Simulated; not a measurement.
System: a (110) slab cut from LaAg (Pm-3m), ended by LaAg planes, 6 atoms in the cell. Starting structure of the relaxation:

```yaml
crystal:
  lattice:
    - [3.83065, 0.00000, 0.00000]
    - [0.00000, 5.41735, 0.00000]
    - [0.00000, 0.00000, 22.41735]
  atoms:
    - { symbol: La, position: [0.00000, 0.50000, 0.37917] }
    - { symbol: Ag, position: [0.50000, 0.00000, 0.37917] }
    - { symbol: La, position: [0.00000, 0.00000, 0.50000] }
    - { symbol: Ag, position: [0.50000, 0.50000, 0.50000] }
    - { symbol: La, position: [0.00000, 0.50000, 0.62083] }
    - { symbol: Ag, position: [0.50000, 0.00000, 0.62083] }
```

Method: DFT PBE, scalar-relativistic, plane waves, PAW, no spin polarisation, 8×6×1 k mesh, Gaussian smearing of 0.1 eV.

What does the potential across the slab give for the work function?

The work function is 2.88 eV at the right face and 3.10 eV at the left. The vacuum levels differ by 0.22 eV, so the slab carries a dipole along its normal. Some atoms were held fixed in the relaxation, which can itself make the faces differ. The outermost atoms are 5.4 Å apart, which leaves 17.1 Å of vacuum in a cell 22.4 Å high.

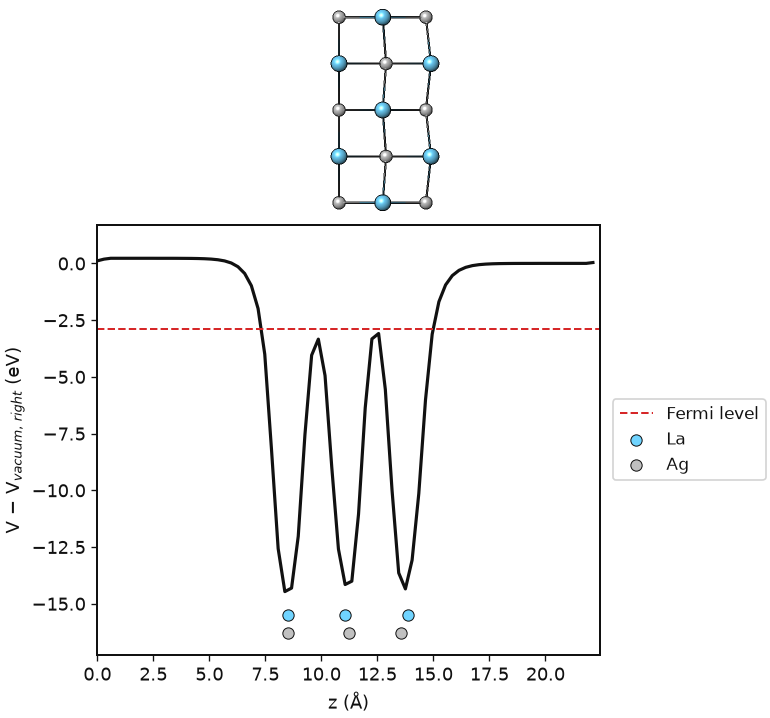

Plane-averaged electrostatic potential energy of an electron across the slab; circles at the bottom mark the heights of the atoms (positions after relaxation). The structure is drawn too.

The PBE relaxation behind this (6 atoms in its input) took 62 s of wall time on 4 threads of AMD EPYC 7R43 (Zen 3), with a peak memory of 1.2 GiB. Command: `dft run input.yaml --threads 4 --pin off --max-ram 10240MiB --backend cpu --events-out ev --progress --plain --runs-dir out`. The host was shared with other jobs. The program was a development build.
